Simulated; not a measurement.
**C$_{2}$H$_{6}$Cl$_{2}$GeSe$_{2}$ (SMILES C[Se][Ge]([Cl])([Cl])[Se]C): density, localisation and related maps**

```xyz
13

C    -2.7305    1.4389   -0.7240
Se   -1.3787    1.9527    0.5940
Ge    0.0451    0.1709    0.1660
Cl   -0.9878   -1.7110    0.4243
Cl    0.5901    0.1158   -1.9257
Se    1.9392    0.2555    1.5041
C     2.7511   -1.3756    0.7908
H    -3.5074    2.1987   -0.6573
H    -3.1414    0.4636   -0.4740
H    -2.2957    1.4374   -1.7208
H     2.1024   -2.2273    0.9813
H     3.6899   -1.4942    1.3291
H     2.9441   -1.2599   -0.2731
```

Geometry: PBE0-D4/def2-TZVP.

The calculation used RKS PBE0-D4/def2-TZVPP.

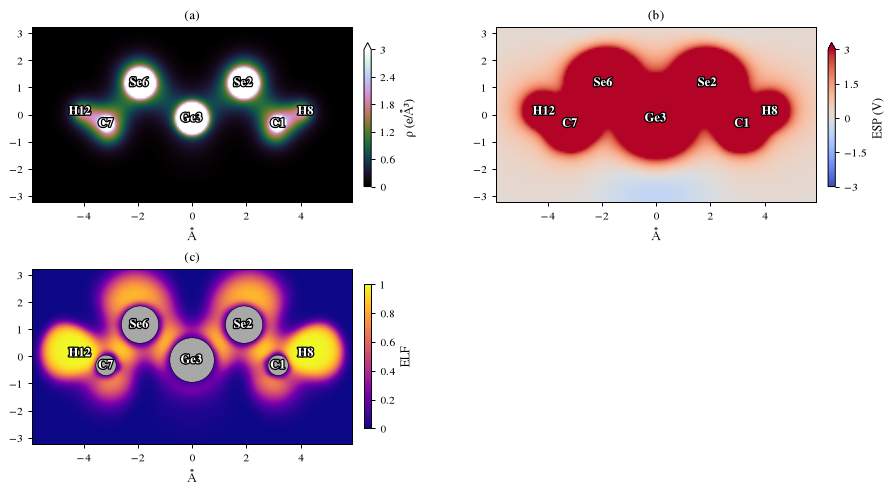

Figure 1. (a) electron density; (b) molecular electrostatic potential; (c) electron localisation function on the plane of atoms Se2, Ge3 and Se6. Grey discs cover the atomic cores in the ELF map.

Describe what can be read from this map.

Atoms in the plane: C, Se, Ge and H. C–Se (1.96 Å): ρ at the midpoint is about 0.99 e/Å³; the ELF peaks at about 0.90 between the atoms; localised, covalent bonding. Ge–Se (2.32 Å): ρ at the midpoint is about 0.7 e/Å³; the ELF peaks at about 0.80 in the valence shell of Se, 1.1 Å from its nucleus, and is about 0.80 at the midpoint. C–H (1.09 Å): ρ at the midpoint is about 2 e/Å³; the ELF climbs to about 1 towards the hydrogen, as it does in any bond to H; an ordinary covalent bond to hydrogen. The ELF also peaks beside Se6 and Se2, away from the bonds: lone-pair regions. In this plane, outside the dense part of the molecule, the potential is most negative (−0.6 V) near Cl5, which lies off the plane.

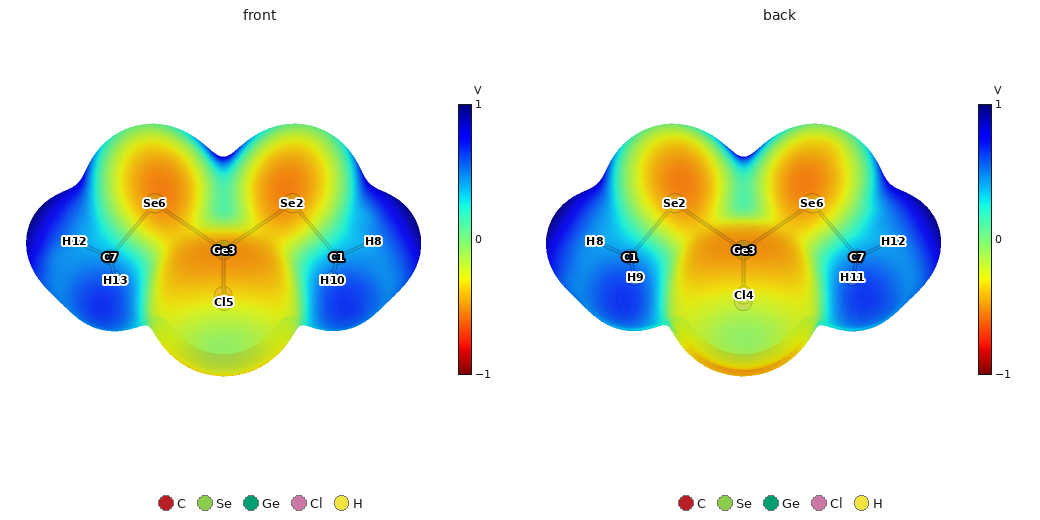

Figure 2. The molecular electrostatic potential painted on the density surface at 0.001 e/bohr³, seen from the front and from behind; the colour scale runs from red (negative) to blue (positive).

Which sites attract a positive test charge, and which a negative one?

A positive charge is drawn to the negative regions and a negative charge to the positive ones. The most negative region (about −0.6 V, or −14 kcal/mol for a unit charge) lies over Se2, Cl4, Cl5 and Se6, the most positive (about +1.0 V, or +23 kcal/mol for a unit charge) over H8 and H12.

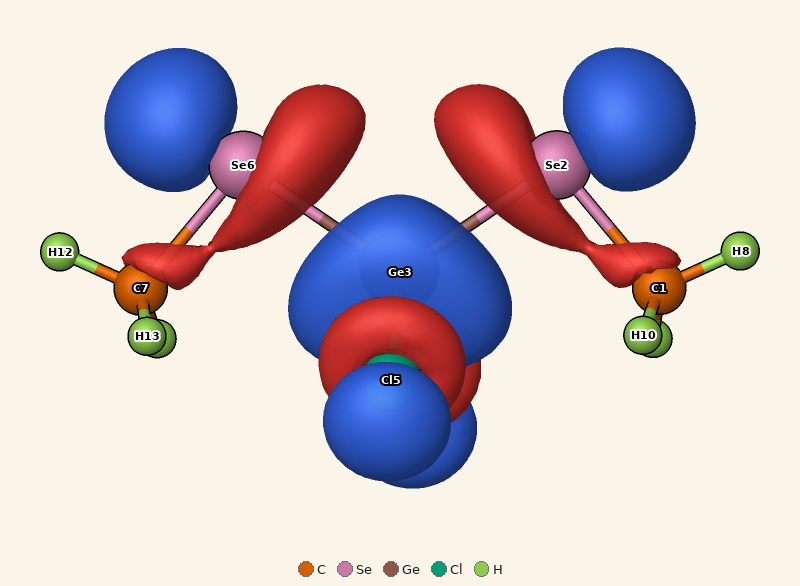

Figure 3. The LUMO at ±0.1 Å⁻³ᐟ² (blue and red are the two phases), seen across its widest extent.

Where does this orbital lie, and at what energy?

Its weight (Hirshfeld) is mainly on Ge3 (about 25 %), Se2 (about 20 %), Se6 (about 20 %), Cl4 (about 15 %) and Cl5 (about 15 %). Its energy is −1.73 eV.

The PBE0-D4/def2-TZVPP single point behind this (13 atoms in its input) took 4.8 s on one NVIDIA H100 GPU, with 4 threads of AMD EPYC 7R13. The command was `dft run in.yaml --threads 4 --pin off --events-out ev --progress --plain --max-ram 66560MiB --backend cuda --devices 0, --max-vram 37GiB`. The host and GPU were shared, so the time is rough. The program was a development build.
